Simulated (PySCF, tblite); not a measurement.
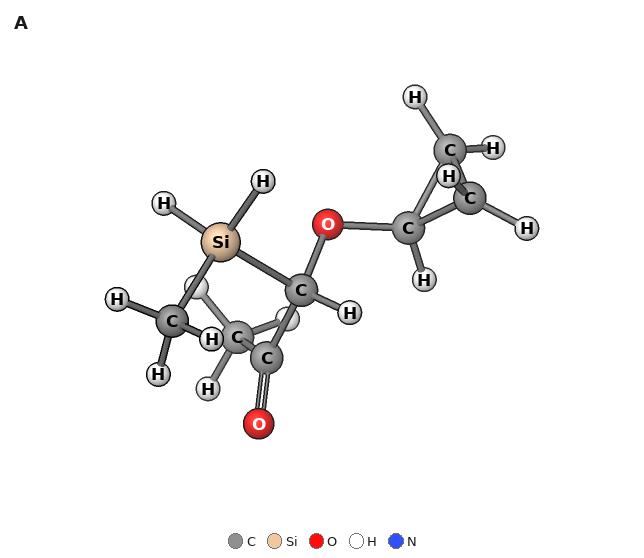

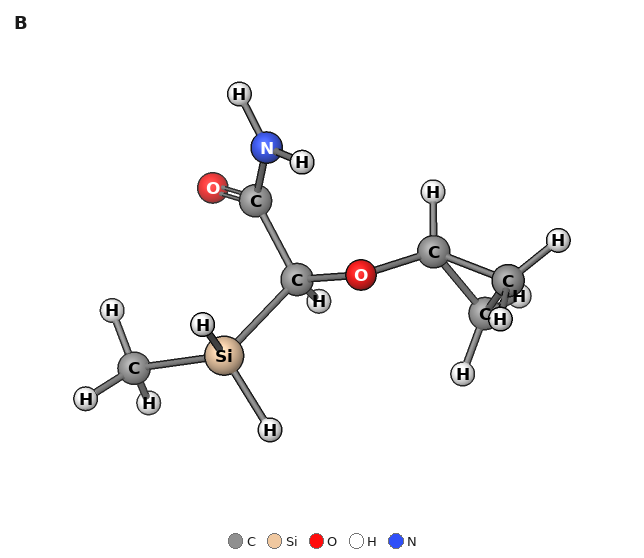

Two related species, optimised with GFN2-xTB; properties computed with PySCF 2.14.0. Both: charge 0, singlet.

Question. What are A and B?

Answer. A is C7H14O2Si (C[SiH2][C@H](OC1CC1)C(C)=O), B is C6H13NO2Si (C[SiH2][C@H](OC1CC1)C(N)=O).

Compare them. With PBE0/pcSseg-1: dipole moment (D), HOMO–LUMO gap (eV), HOMO energy (Kohn–Sham orbital) (eV), shielding of Si (ppm), Hirshfeld charge of Si (e), IAO charge of Si (e). With GFN2-xTB: mean Si–C length (Å), mean Si–H length (Å).

| quantity | A | B |
| --- | --- | --- |
| dipole moment (D) | 1.99 | 2.53 |
| HOMO–LUMO gap (eV) | 6.36 | 7.47 |
| HOMO energy (Kohn–Sham orbital) (eV) | −6.88 | −6.99 |
| shielding of Si (ppm) | 382.2 | 382.1 |
| Hirshfeld charge of Si (e) | 0.35 | 0.34 |
| IAO charge of Si (e) | 0.79 | 0.79 |
| mean Si–C length (Å) | 1.912 | 1.908 |
| mean Si–H length (Å) | 1.467 | 1.468 |

Each is one conformer, and GFN2-xTB frequency runs at these geometries show minima.

The geometry is semi-empirical. Around Si such bond lengths and angles can be off by a tenth of an ångström or more and by several degrees, and values that hang on the shape move with them.

Wall times with 23 to 24 atoms in the input: PBE0/pcSseg-1 NMR shielding in PySCF (2 runs), 1.8 min each. They ran on one thread of Arm Neoverse N1. The times give a sense of scale. The hosts were shared with other jobs, which can slow a run.
